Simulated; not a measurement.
```tsv
atom	x (Å)	y (Å)	z (Å)
C	-1.7802	0.0673	0.9808
O	-0.6872	0.5071	0.2082
C	0.2462	-0.4513	-0.0686
F	-0.2753	-1.4147	-0.9184
Ge	1.7747	0.4245	-0.9749
H	-1.4408	-0.3580	1.9441
H	-2.3706	-0.6936	0.4450
H	-2.4141	0.9411	1.1799
H	0.5486	-0.9962	0.8509
H	2.4169	1.4453	-0.0203
H	2.8059	-0.6514	-1.3561
H	1.2526	1.1248	-2.2366
```

Theory: RKS PBE0/def2-SVP.

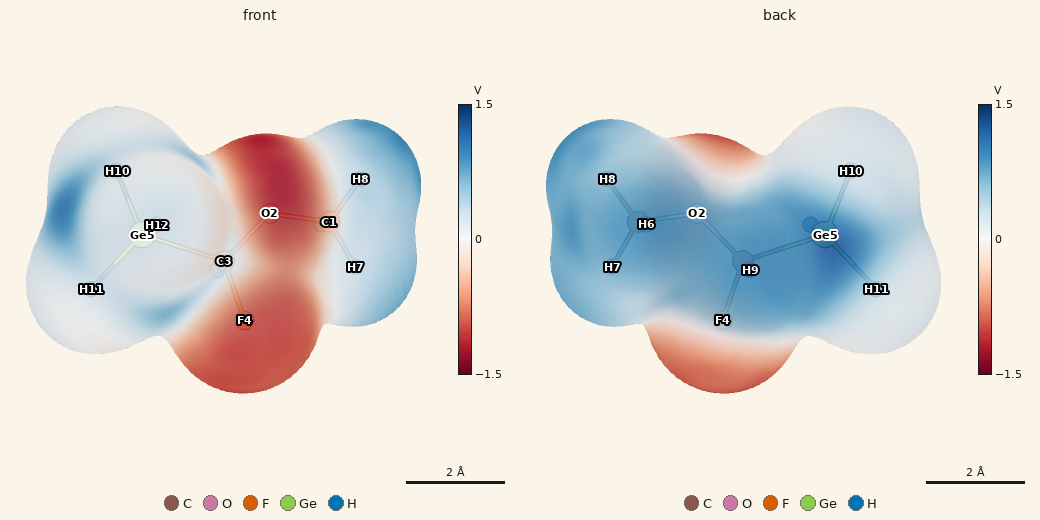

C2H7FGeO (SMILES CO[CH](F)[GeH3]). The electrostatic potential painted on the density surface at 0.002 e/bohr³, seen from the front and from behind; red is negative and blue positive.

Question: Which sites attract a positive test charge, and which a negative one?

Answer: A positive charge is drawn to the negative regions and a negative charge to the positive ones. The most negative region (about −1.2 V) lies over O2, the most positive (about +1.2 V) over Ge5. O2 is a likely acceptor of a hydrogen bond.

The PBE0/def2-SVP relaxation behind this (12 atoms in its input) needed 87 s on 2 threads of Arm Neoverse V2, with a peak memory of 0.32 GiB. The host was shared, and the program was a development build.
